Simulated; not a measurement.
**Sr2Br3: a trial structure relaxed**

Where does Sr2Br3 go from the start given, tetradymite type (R-3m, No. 166)?

Computed with an electronic-structure code (DFT PBE, scalar-relativistic, plane waves, PAW, unless a step's input says otherwise).

1 further run of the same task is left out (it didn't finish).

## 1. The starting structure

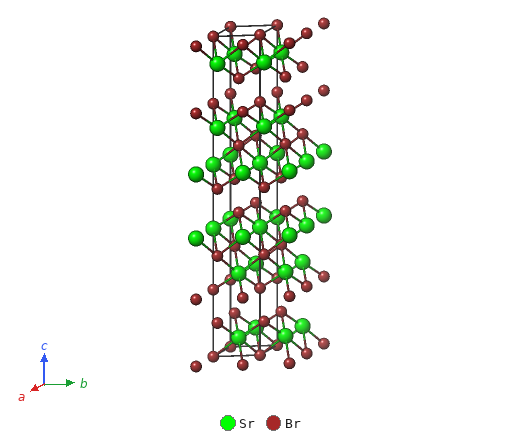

Start, viewed slightly off an axis; strontium green, bromine red. 2×2×1 cells are drawn. Atoms on the faces are drawn again on the opposite ones. The cell drawn here is the conventional one.

Structure file:

```xyz
5
Lattice="2.1352 1.2328 9.8978 -2.1352 1.2328 9.8978 0.0000 -2.4655 9.8978" Properties=species:S:1:pos:R:3 pbc="T T T"
Sr    0.0000    0.0000   11.8774
Sr    0.0000    0.0000   17.8161
Br    0.0000    0.0000    0.0000
Br    0.0000    0.0000    6.2208
Br    0.0000    0.0000   23.4727
```

## 2. A first look at the start

The input, input.yaml:

```yaml
crystal:
  lattice:
    - [2.1352227696, 1.2327714408, 9.8978406408]
    - [-2.1352227696, 1.2327714408, 9.8978406408]
    - [0.0, -2.4655428816, 9.8978406408]
  atoms:
    - { symbol: Sr, position: [0.4, 0.4, 0.4] }
    - { symbol: Sr, position: [0.6, 0.6, 0.6] }
    - { symbol: Br, position: [0.0, 0.0, 0.0] }
    - { symbol: Br, position: [0.2095, 0.2095, 0.2095] }
    - { symbol: Br, position: [0.7905, 0.7905, 0.7905] }
basis:
  ecutwfc: 420
kpoints:
  mp_grid: { grid: [6, 6, 6] }
hamiltonian:
  xc: pbe
scf:
  occupations: { method: gaussian, width: 0.1 }
  lower_state_search: "off"
output:
  forces: true
  stress: true
  eigenvalues: true
```

Launch:

```sh
$ dft run input.yaml --threads 1 --pin off --max-ram 2560MiB --backend cpu --events-out ev --progress --plain --runs-dir out
```

Output (excerpt; [...] marks lines left out):

```text
Warning: RAYON_NUM_THREADS=1 ignored (pool sized by the plan → 1); use --threads N
[...]
Pseudopotentials: kind: paw
Pseudopotential: Sr, paw, valence charge 10, recommended cutoff 420 eV (normal), Sr.paw
Pseudopotential: Br, paw, valence charge 7, recommended cutoff 420 eV (normal), Br.paw
Functional definition: PBE
[...]
Crystal: 5 atoms, lattice volume = 156.321 Å³
Basis set: ecut = 420 eV, 3039 PW (Γ), FFT grids on a1−a3, a2−a3, a3, exchange–correlation on 60×60×144 points (8 copies of the dense FFT grid, shifted against one another)
Bands: 26, of which v1, the nominal top of the filled ones, is band 21 counted from 1 (20 counted from 0)
Symmetry: 12 space group operations
[...]
SCF converged after 8 iterations
Free energy (F): -15446.444860 eV
[...]
E sigma→0 (E₀):  -15446.433764 eV
Entropy (-TS):   -0.022194 eV (-4.439 meV/atom)
Fermi energy:    8.301153 eV
[...]
--- Forces (eV/Å), atoms counted from 1 ---
  atom   1  Sr    -0.00000000     0.00000000    -0.24473870
  atom   2  Sr     0.00000000    -0.00000000     0.24473870
  atom   3  Br     0.00000000     0.00000000    -0.00000000
  atom   4  Br     0.00000000     0.00000000     0.31754362
  atom   5  Br    -0.00000000    -0.00000000    -0.31754362
[...]
--- Stress (GPa, compression-positive) ---
        3.119364       0.000000      -0.000000
        0.000000       3.119364      -0.000000
       -0.000000       0.000000       1.405445
  P = ⅓ Tr σ = 2.5481 GPa (25.481 kbar)
--- Band table (eV; the first three rows and the last of 32) ---
[... band rows left out ...]
[...]
```

Wall time 9 s (1 thread of Arm Neoverse V1, shared host); peak memory 0.4 GiB.

The probe gives pressure 2.5 GPa, largest force 0.32 eV/Å, gap on this mesh none (metal). The gap decides the next run's mesh: 12×12×12 points.

## 3. The relaxation

Changes to input.yaml since step 2:

```diff
@@ -14,3 +14,3 @@
 kpoints:
-  mp_grid: { grid: [6, 6, 6] }
+  mp_grid: { grid: [12, 12, 12] }
 hamiltonian:
@@ -19,3 +19,2 @@
   occupations: { method: gaussian, width: 0.1 }
-  lower_state_search: "off"
 output:
@@ -24 +23,6 @@
   eigenvalues: true
+relax:
+  adjacent_minimum: "off"
+  f_tol: 0.01
+  max_steps: 80
+  cell: { stress_tol: 0.05 }
```

Launch:

```sh
$ dft run input.yaml --threads 1 --pin off --max-ram 2560MiB --backend cpu --events-out ev --progress --plain --runs-dir out
```

Output:

```text
Warning: RAYON_NUM_THREADS=1 ignored (pool sized by the plan → 1); use --threads N
basis.fft_grid_basis auto: the FFT boxes are laid along the combinations [[1, 0, -1], [0, 1, -1], [0, 0, 1]] of the cell's own vectors, 4.270, 4.270 and 10.200 Å long. The dense box has 30×30×72 points. Along the cell's own vectors, as sized, it would have 72×72×72, 5.76 times as many. Of the 12 symmetry operations that the crystal satisfies within crystal.symmetry.tolerance (time reversal apart; of a slab, those that keep its plane) the dense box along the cell's own vectors carries 12, and the one as laid loses 8 of those. basis.fft_grid_basis: typed keeps the cell's own vectors: state it where this run's energies or levels are differenced outside the engine with another run's, or held beside a run that keeps those vectors.
Engine: dft, aarch64-unknown-linux-gnu
[... 4 set-up lines as earlier in the session ...]
  parameter kappa = 0.804
  parameter beta = 0.06672455060314922
  exchange = pbe_x(kappa = kappa, mu = beta*pi^2/3)
  correlation = pbe_c(beta = beta)
Crystal: 5 atoms, lattice volume = 156.321 Å³
Basis set: ecut = 420 eV, 3039 PW (Γ), FFT grids on a1−a3, a2−a3, a3, exchange–correlation on 60×60×144 points (8 copies of the dense FFT grid, shifted against one another)
Bands: 26, of which v1, the nominal top of the filled ones, is band 21 counted from 1 (20 counted from 0)
[... 1 set-up line as earlier in the session ...]
Space group: R-3m (ITA 166), of the structure as read, at distance tolerance 5.4e-5 Å
k-points: 189 of 1728
Non-local potential: Sr, projectors of the file, l = 0: 3, l = 1: 2, l = 2: 2
Non-local potential: Br, projectors of the file, l = 0: 2, l = 1: 2, l = 2: 2
PAW form: soft (Blöchl's): semilocal exchange-correlation on the pseudo side does not see the compensation charge
PAW one-centre angular grid: Sr, 110 points (default); XC on 64 Gauss nodes
PAW one-centre angular grid: Br, 110 points (default); XC on 64 Gauss nodes
Initial density: superposition of atomic densities (neutral atoms: chi_scale 0, normalization atom), corrected by the library's trained network
Initial wavefunctions: pseudopotential atomic-orbital guess
Functional: x = pbe(κ = 0.804, μ = 0.2195149727645171), c = pbe(β = 0.06672455060314922)
SCF iter   1: F=—  HF=-15446.464680 eV  |F-HF|=—  |Δ(HF+E_count)|=         —  Δρ=2.35e-3  dr2=1.56e-2  ethr=1.77e-3  ⟨swp⟩=11.4  Hψ=33516  notcnv=0
preconditioner: auto → Kerker (q_TF=auto, 2.183 Å⁻¹)  [metal: Δε(μ)=0.003 eV  Ē_g=6.903 eV  σ=0.100 eV  W_gap=0.02  n_scr=30 (ndim 8)  ℏωp=12.9 eV  f_vac=0.008  D(μ)=2.96/eV (n_scr^D=16)]
SCF iter   2: F=—  HF=-15446.463801 eV  |F-HF|=—  |Δ(HF+E_count)|=   8.79e-4  Δρ=1.31e-3  dr2=5.63e-3  ethr=3.79e-5  ⟨swp⟩=2.2  Hψ=8863  notcnv=0  defer=3
SCF iter   3: F=—  HF=-15446.463332 eV  |F-HF|=—  |Δ(HF+E_count)|=   4.69e-4  Δρ=3.93e-4  dr2=1.21e-3  ethr=1.37e-5  ⟨swp⟩=2.0  Hψ=6631  notcnv=0  defer=3
SCF iter   4: F=—  HF=-15446.463336 eV  |F-HF|=—  |Δ(HF+E_count)|=   3.67e-6  Δρ=1.30e-4  dr2=3.50e-4  ethr=2.96e-6  ⟨swp⟩=2.4  Hψ=6568  notcnv=0  defer=3
SCF iter   5: F=—  HF=-15446.463276 eV  |F-HF|=—  |Δ(HF+E_count)|=   5.95e-5  Δρ=7.01e-5  dr2=7.34e-5  ethr=8.53e-7  ⟨swp⟩=1.7  Hψ=4906  notcnv=0  defer=3
SCF iter   6: F=—  HF=-15446.463262 eV  |F-HF|=—  |Δ(HF+E_count)|=   1.45e-5  Δρ=3.63e-5  dr2=7.31e-6  ethr=1.79e-7  ⟨swp⟩=2.4  Hψ=7145  notcnv=0  defer=3
SCF iter   7: F=—  HF=-15446.463261 eV  |F-HF|=—  |Δ(HF+E_count)|=   1.37e-7  Δρ=1.20e-5  dr2=1.04e-6  ethr=1.78e-8  ⟨swp⟩=2.4  Hψ=7429  notcnv=0  defer=3
SCF iter   8: F=-15446.463262 eV  HF=-15446.463262 eV  |F-HF|=2.49e-8  |Δ(HF+E_count)|=   6.42e-8  Δρ=4.48e-6  dr2=7.12e-8  ethr=2.44e-10  ⟨swp⟩=10.0  Hψ=29928  notcnv=0
SCF 1 converged in 8 iterations: F = -15446.463262 eV  dr2 = 7.12e-8
relax step   1: F+E_penalty+E_count = -15446.46326156 eV  Δ(F+E_penalty+E_count) = +0.000e0 eV  max|allowed force component| = 3.096e-1 eV/Å  Δτ_max = 0.0000 Å  P = +2.681 GPa  Ω = 156.321 Å³  (8 SCF iters, dr2 threshold 1.00e-7 eV, accepted)
Crystal: 5 atoms, lattice volume = 171.415 Å³
Basis set: ecut = 420 eV, 3357 PW (Γ), FFT grids on a1−a3, a2−a3, a3, exchange–correlation on 60×60×144 points (8 copies of the dense FFT grid, shifted against one another)
Initial density: handed on by an earlier stage of this run
Initial wavefunctions: those handed on with the density
iter 1 solved again at ethr=9.40e-4 eV; its pass at ethr=3.10e-3 eV (dr2=3.85e-1 eV) is discarded
SCF iter   1: F=—  HF=-15446.904012 eV  |F-HF|=—  |Δ(HF+E_count)|=         —  Δρ=8.83e-3  dr2=3.90e-1  ethr=9.40e-4  ⟨swp⟩=1.0  Hψ=37247  notcnv=0
preconditioner: auto → LDOS  [metal: Δε(μ)=0.006 eV  Ē_g=6.958 eV  σ=0.100 eV  W_gap=0.03  n_scr=30 (ndim 8)  ℏωp=12.4 eV  f_vac=0.042  D(μ)=2.67/eV (n_scr^D=16)  β→1.0]
SCF iter   2: F=—  HF=-15446.836591 eV  |F-HF|=—  |Δ(HF+E_count)|=   6.74e-2  Δρ=7.49e-3  dr2=2.46e-1  ethr=9.40e-4  ⟨swp⟩=3.8  Hψ=10900  notcnv=0  defer=9
SCF iter   3: F=—  HF=-15446.770347 eV  |F-HF|=—  |Δ(HF+E_count)|=   6.62e-2  Δρ=1.34e-3  dr2=9.73e-3  ethr=6.00e-4  ⟨swp⟩=3.5  Hψ=9087  notcnv=0  defer=27
SCF iter   4: F=—  HF=-15446.770085 eV  |F-HF|=—  |Δ(HF+E_count)|=   2.62e-4  Δρ=6.08e-4  dr2=2.43e-3  ethr=2.37e-5  ⟨swp⟩=2.1  Hψ=8193  notcnv=0  defer=30
SCF iter   5: F=—  HF=-15446.769943 eV  |F-HF|=—  |Δ(HF+E_count)|=   1.42e-4  Δρ=2.58e-4  dr2=1.74e-4  ethr=5.93e-6  ⟨swp⟩=2.0  Hψ=7971  notcnv=0  defer=30
SCF iter   6: F=—  HF=-15446.769977 eV  |F-HF|=—  |Δ(HF+E_count)|=   3.40e-5  Δρ=6.70e-5  dr2=8.61e-6  ethr=4.24e-7  ⟨swp⟩=2.0  Hψ=8249  notcnv=0  defer=35
SCF iter   7: F=—  HF=-15446.769988 eV  |F-HF|=—  |Δ(HF+E_count)|=   1.07e-5  Δρ=2.24e-5  dr2=1.16e-6  ethr=2.10e-8  ⟨swp⟩=2.0  Hψ=7064  notcnv=0  defer=35
SCF iter   8: F=-15446.769988 eV  HF=-15446.769988 eV  |F-HF|=7.76e-8  |Δ(HF+E_count)|=   2.97e-7  Δρ=5.64e-6  dr2=6.56e-8  ethr=1.22e-9  ⟨swp⟩=12.3  Hψ=27401  notcnv=0
SCF 2 converged in 8 iterations: F = -15446.769988 eV  dr2 = 6.56e-8
relax step   2: F+E_penalty+E_count = -15446.76998788 eV  Δ(F+E_penalty+E_count) = -3.067e-1 eV  max|allowed force component| = 2.476e-1 eV/Å  Δτ_max = 0.1751 Å  P = +0.873 GPa  Ω = 171.415 Å³  energy of the carried Pulay correction = -7.020e-4 eV  (8 SCF iters, dr2 threshold 5.00e-7 eV, accepted)
Crystal: 5 atoms, lattice volume = 183.357 Å³
Basis set: ecut = 420 eV, 3615 PW (Γ), FFT grids on a1−a3, a2−a3, a3, exchange–correlation on 60×60×144 points (8 copies of the dense FFT grid, shifted against one another)
iter 1 solved again at ethr=4.29e-4 eV; its pass at ethr=3.10e-3 eV (dr2=1.76e-1 eV) is discarded
SCF iter   1: F=—  HF=-15446.904823 eV  |F-HF|=—  |Δ(HF+E_count)|=         —  Δρ=4.83e-3  dr2=1.78e-1  ethr=4.29e-4  ⟨swp⟩=1.0  Hψ=34699  notcnv=0
preconditioner: auto → LDOS  [metal: Δε(μ)=0.009 eV  Ē_g=6.913 eV  σ=0.100 eV  W_gap=0.05  n_scr=30 (ndim 8)  ℏωp=12.0 eV  f_vac=0.060  D(μ)=2.69/eV (n_scr^D=16)  β→1.0]
SCF iter   2: F=—  HF=-15446.880012 eV  |F-HF|=—  |Δ(HF+E_count)|=   2.48e-2  Δρ=4.62e-3  dr2=9.90e-2  ethr=4.29e-4  ⟨swp⟩=3.6  Hψ=9566  notcnv=0  defer=11
SCF iter   3: F=—  HF=-15446.853840 eV  |F-HF|=—  |Δ(HF+E_count)|=   2.62e-2  Δρ=6.56e-4  dr2=1.32e-3  ethr=2.41e-4  ⟨swp⟩=2.4  Hψ=8065  notcnv=0  defer=64
SCF iter   4: F=—  HF=-15446.854062 eV  |F-HF|=—  |Δ(HF+E_count)|=   2.22e-4  Δρ=2.04e-4  dr2=1.15e-4  ethr=3.22e-6  ⟨swp⟩=2.1  Hψ=7162  notcnv=0  defer=64
SCF iter   5: F=—  HF=-15446.854153 eV  |F-HF|=—  |Δ(HF+E_count)|=   9.08e-5  Δρ=7.56e-5  dr2=1.13e-5  ethr=2.81e-7  ⟨swp⟩=2.0  Hψ=8337  notcnv=0  defer=64
SCF iter   6: F=—  HF=-15446.854165 eV  |F-HF|=—  |Δ(HF+E_count)|=   1.24e-5  Δρ=2.17e-5  dr2=1.48e-6  ethr=2.76e-8  ⟨swp⟩=2.0  Hψ=7009  notcnv=0  defer=65
SCF iter   7: F=-15446.854165 eV  HF=-15446.854165 eV  |F-HF|=7.61e-9  |Δ(HF+E_count)|=   2.33e-7  Δρ=5.45e-6  dr2=1.15e-7  ethr=1.22e-9  ⟨swp⟩=11.5  Hψ=26920  notcnv=0
SCF 3 converged in 7 iterations: F = -15446.854165 eV  dr2 = 1.15e-7
relax step   3: F+E_penalty+E_count = -15446.85416539 eV  Δ(F+E_penalty+E_count) = -8.418e-2 eV  max|allowed force component| = 9.061e-2 eV/Å  Δτ_max = 0.1299 Å  P = +0.232 GPa  Ω = 183.357 Å³  energy of the carried Pulay correction = -1.213e-3 eV  (7 SCF iters, dr2 threshold 5.00e-7 eV, accepted)
[... 11 lines left out ...]
relax step   4: F+E_penalty+E_count = -15446.86323754 eV  Δ(F+E_penalty+E_count) = -9.072e-3 eV  max|allowed force component| = 3.478e-2 eV/Å  Δτ_max = 0.0849 Å  P = +0.236 GPa  Ω = 186.719 Å³  energy of the carried Pulay correction = -1.351e-3 eV  (6 SCF iters, dr2 threshold 5.00e-7 eV, accepted)
[... 12 lines left out ...]
relax step   5: F+E_penalty+E_count = -15446.87114425 eV  Δ(F+E_penalty+E_count) = -7.907e-3 eV  max|allowed force component| = 4.590e-2 eV/Å  Δτ_max = 0.0659 Å  P = -0.097 GPa  Ω = 193.657 Å³  energy of the carried Pulay correction = -1.627e-3 eV  (7 SCF iters, dr2 threshold 4.91e-7 eV, accepted)
[... 11 lines left out ...]
relax step   6: F+E_penalty+E_count = -15446.87291868 eV  Δ(F+E_penalty+E_count) = -1.774e-3 eV  max|allowed force component| = 4.753e-3 eV/Å  Δτ_max = 0.0400 Å  P = +0.019 GPa  Ω = 194.915 Å³  energy of the carried Pulay correction = -1.676e-3 eV  (6 SCF iters, dr2 threshold 1.32e-7 eV, accepted)
[... 15 lines left out ...]
relax step   7: F+E_penalty+E_count = -15446.87314682 eV  Δ(F+E_penalty+E_count) = -2.281e-4 eV  max|allowed force component| = 3.721e-3 eV/Å  Δτ_max = 0.0222 Å  P = +0.014 GPa  Ω = 196.256 Å³  energy of the carried Pulay correction = -1.727e-3 eV  (9 SCF iters, accepted)
[... 14 lines left out ...]
relax step   8: F+E_penalty+E_count = -15446.87316449 eV  Δ(F+E_penalty+E_count) = -1.767e-5 eV  max|allowed force component| = 1.386e-4 eV/Å  Δτ_max = 0.0126 Å  P = +0.002 GPa  Ω = 197.118 Å³  energy of the carried Pulay correction = -1.760e-3 eV  (9 SCF iters, accepted)
Basis set: ecut = 420 eV, 3839 PW (Γ), FFT grids on a1−a3, a2−a3, a3, exchange–correlation on 64×64×150 points (8 copies of the dense FFT grid, shifted against one another)
Initial wavefunctions: pseudopotential atomic-orbital guess (no wavefunctions were taken with the density)
iter 1 solved again at ethr=1.32e-7 eV; its pass at ethr=3.10e-3 eV (dr2=5.41e-5 eV) is discarded
SCF iter   1: F=—  HF=-15446.875462 eV  |F-HF|=—  |Δ(HF+E_count)|=         —  Δρ=1.03e-4  dr2=2.31e-6  ethr=1.32e-7  ⟨swp⟩=6.3  Hψ=54635  notcnv=0
preconditioner: auto → LDOS  [metal: Δε(μ)=0.007 eV  Ē_g=6.773 eV  σ=0.100 eV  W_gap=0.04  n_scr=36 (ndim 8)  ℏωp=11.5 eV  f_vac=0.125  D(μ)=2.79/eV (n_scr^D=10)  β→1.0]
SCF iter   2: F=—  HF=-15446.875619 eV  |F-HF|=—  |Δ(HF+E_count)|=   1.56e-4  Δρ=7.60e-6  dr2=6.20e-8  ethr=5.63e-9  ⟨swp⟩=2.0  Hψ=8823  notcnv=0
SCF iter   3: F=—  HF=-15446.875619 eV  |F-HF|=—  |Δ(HF+E_count)|=   2.34e-8  Δρ=2.44e-6  dr2=1.29e-8  ethr=1.51e-10  ⟨swp⟩=2.0  Hψ=8840  notcnv=0
SCF iter   4: F=—  HF=-15446.875619 eV  |F-HF|=—  |Δ(HF+E_count)|=   3.33e-9  Δρ=7.73e-7  dr2=8.88e-10  ethr=3.14e-11  ⟨swp⟩=3.0  Hψ=8999  notcnv=0
SCF iter   5: F=—  HF=-15446.875619 eV  |F-HF|=—  |Δ(HF+E_count)|=  2.55e-10  Δρ=1.53e-7  dr2=9.41e-11  ethr=2.17e-12  ⟨swp⟩=2.3  Hψ=8636  notcnv=0
SCF iter   6: F=-15446.875619 eV  HF=-15446.875619 eV  |F-HF|=0.00e0  |Δ(HF+E_count)|=  7.28e-12  Δρ=3.45e-8  dr2=7.07e-12  ethr=1.00e-12  ⟨swp⟩=6.2  Hψ=20734  notcnv=0
SCF 9 converged in 6 iterations: F = -15446.875619 eV  dr2 = 7.07e-12
relax step   9: F+E_penalty+E_count = -15446.87561885 eV  Δ(F+E_penalty+E_count) = -2.454e-3 eV  max|allowed force component| = 4.225e-4 eV/Å  Δτ_max = 0.0000 Å  P = +0.023 GPa  Ω = 197.118 Å³  stress off target by 2.92e-2 GPa  SCF on the basis re-selected at this cell (its energy is not comparable with the rows above)  (6 SCF iters)
basis re-selected at this cell: Δ(F+E_penalty+E_count) = -2.454e-3 eV, ΔP = +0.021 GPa vs the last step (what re-selecting the basis moved, of the pressure what is left beyond the Pulay correction that the steps carried, after the strain that the cell walked since its last selection, with what the two solves' SCF thresholds leave and, on support functions, any second-order correction that the steps lacked; it is no measure of the basis error at this ecutwfc). The dense FFT grid was sized anew with the basis: this SCF ran on 32×32×75 points, the steps before it on 30×30×72, so part of this shift can come from that change (see relax.cell in the input reference). This SCF's stress stands 2.92e-2 GPa from its target on what of the cell is left free (relax.cell.stress_tol is 5.00e-2 GPa) and its largest allowed force component is 4.22e-4 eV/Å (relax.f_tol is 1.00e-2 eV/Å): within both
SCF converged after 6 iterations
Free energy (F): -15446.875619 eV
Harris-Foulkes:  -15446.875619 eV  (|F-HF|=0.00e0)
Internal energy: -15446.861659 eV  (E = F + TS)
E sigma→0 (E₀):  -15446.868639 eV
Entropy (-TS):   -0.013960 eV (-2.792 meV/atom)
Fermi energy:    6.193116 eV
--- Per-component energies (eV) ---
  E_band       = -336.306507
  E_kinetic    = 889.195870
  E_local      = -2638.678043  (includes V_loc(G=0)·N_el)
  E_nonlocal   = 614.388345
  E_hartree    = 774.825062
  E_xc         = -1140.143971
  E_vxc        = -634.777107  (∫ρ·V_xc dr)
  E_paw        = -12129.294850  (= ΣΔE_a)
  E_vpaw       = -116.085678  (= ΣTr[D̂ρ^β])
  E_aug_tail   = -0.000003  (compensation charges beyond the density's cutoff)
  E_ewald      = -1817.154069
  E_smearing   = -0.013960  (= −TS)
  E_closure    = 0.000000  (closes the sum)
  Σ components = -15446.875619   (vs F -15446.875619, Δ=0.00e0)
--- Forces (eV/Å), atoms counted from 1 ---
  atom   1  Sr     0.00000000    -0.00000000     0.00042249
  atom   2  Sr     0.00000000     0.00000000    -0.00042249
  atom   3  Br     0.00000000     0.00000000     0.00000000
  atom   4  Br     0.00000000     0.00000000     0.00025729
  atom   5  Br     0.00000000    -0.00000000    -0.00025729
  max |Σ_I F_I| component: 1.16e-18 eV/Å
--- Stress (GPa, compression-positive) ---
        0.029190       0.000000      -0.000000
        0.000000       0.029190       0.000000
       -0.000000       0.000000       0.011310
  P = ⅓ Tr σ = 0.0232 GPa (0.232 kbar)
--- Band table (eV; the first three rows and the last of 189) ---
  k-point 0: bands = ["-31.3375", "-31.3339", "-13.5259", "-13.3686", "-13.3457", "-13.3457", "-13.3394", "-13.3394", "-11.6985", "-10.7392", "-10.7378", "-0.5492", "0.0700", "0.0700", "0.6400", "1.0341", "1.0341", "1.2120", "1.2120", "1.4297", "5.2902", "6.9495", "7.0875", "7.0875", "7.6259", "8.1860"]
  k-point 1: bands = ["-31.3372", "-31.3337", "-13.5179", "-13.3821", "-13.3567", "-13.3480", "-13.3402", "-13.3400", "-11.6857", "-10.7388", "-10.7318", "-0.5355", "0.0041", "0.0697", "0.7083", "1.0076", "1.0347", "1.1226", "1.1937", "1.4163", "5.4546", "6.9260", "7.0215", "7.1699", "7.6795", "8.1775"]
  k-point 2: bands = ["-31.3364", "-31.3332", "-13.4997", "-13.4134", "-13.3950", "-13.3536", "-13.3421", "-13.3329", "-11.6568", "-10.7346", "-10.7153", "-0.4971", "-0.1415", "0.0677", "0.8503", "0.9069", "0.9651", "1.0363", "1.1465", "1.3616", "5.8394", "6.7936", "7.0768", "7.4006", "7.7878", "8.1152"]
  k-point 188: bands = ["-31.3375", "-31.3339", "-13.5252", "-13.3696", "-13.3457", "-13.3457", "-13.3394", "-13.3394", "-11.6972", "-10.7703", "-10.7078", "-0.5858", "0.0679", "0.0679", "0.9805", "1.0684", "1.0684", "1.0756", "1.1787", "1.1787", "5.5591", "6.9385", "7.0682", "7.0682", "7.2644", "8.1406"]
--- Relaxed structure (8 steps of the walk, 8 accepted, 1 SCFs on fresh bases) ---
  F+E_penalty+E_count = -15446.87561885 eV   max|allowed force component| = 4.225e-4 eV/Å   (the final SCF, on the basis selected at the relaxed cell)
  cell:  # Å, volume = 197.1182 Å³
    - [2.334594304307369, 1.3478786500404267, 10.44030938325655]
    - [-2.334594304307369, 1.3478786500404267, 10.44030938325655]
    - [1.880217710575534e-16, -2.6957573000808535, 10.44030938325655]
  atoms:
    - { symbol: Sr, position: [0.3914533410865249, 0.3914533410865248, 0.39145334108652485] }
    - { symbol: Sr, position: [0.6085466589134754, 0.6085466589134751, 0.6085466589134753] }
    - { symbol: Br, position: [-7.945247901188589e-19, -7.945247901188579e-19, -7.94524790118858e-19] }
    - { symbol: Br, position: [0.22736802100252745, 0.22736802100252734, 0.2273680210025274] }
    - { symbol: Br, position: [0.7726319789974728, 0.7726319789974726, 0.7726319789974727] }
```

It took 8.3 min on 1 thread of Arm Neoverse V1, shared host; peak memory 0.89 GiB.

The steps of the relaxation:

```
step  E - E(step 1) (eV/cell)  largest force component (eV/Å)  pressure (GPa)  volume (Å³)
   1                   0.0000                          0.3096            2.68       156.32
   2                  -0.3067                          0.2476            0.87       171.41
   3                  -0.3909                          0.0906            0.23       183.36
   4                  -0.4000                          0.0348            0.24       186.72
   5                  -0.4079                          0.0459           -0.10       193.66
   6                  -0.4097                          0.0048            0.02       194.92
   7                  -0.4099                          0.0037            0.01       196.26
   8                  -0.4099                          0.0001            0.00       197.12
   9                  -0.4124                          0.0004            0.02       197.12
```

Step 1 is the start. Step 9 repeats the geometry before it on a plane-wave basis chosen anew for that cell, so its energy need not be comparable with the rows above.

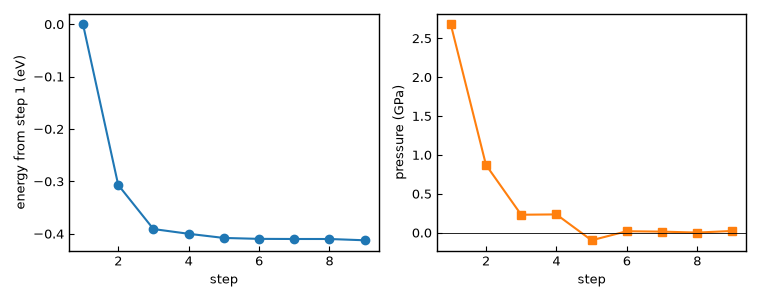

Energy and pressure along the relaxation.

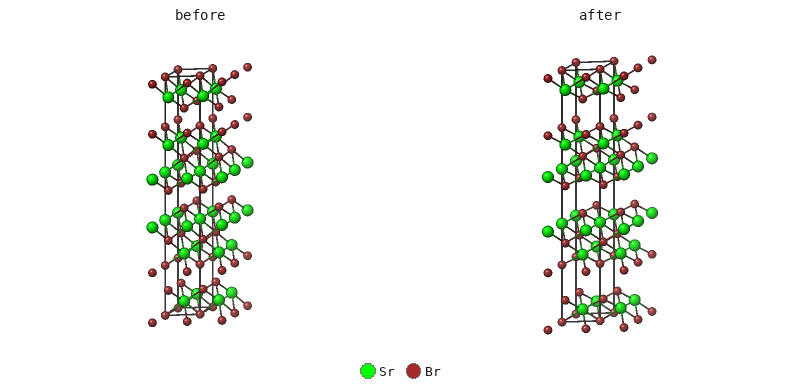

The structure before (left) and after (right) the relaxation, drawn at the same scale.

Lengths and angles in the start's conventional setting:

|  | before | after | change |
| --- | --- | --- | --- |
| a (Å) | 4.270 | 4.669 | +9.3 % |
| b (Å) | 4.270 | 4.669 | +9.3 % |
| c (Å) | 29.694 | 31.321 | +5.5 % |
| volume (Å³/atom) | 31.26 | 39.42 | +26.1 % |
| shortest distance (Å) | 2.993 | 3.084 | +3.0 % |
| space group (0.01 Å) | R-3m | R-3m | same |

The run keeps the 12 symmetry operations of the start, so it could not have lowered the symmetry.

(Continued in part 2 of 2.)
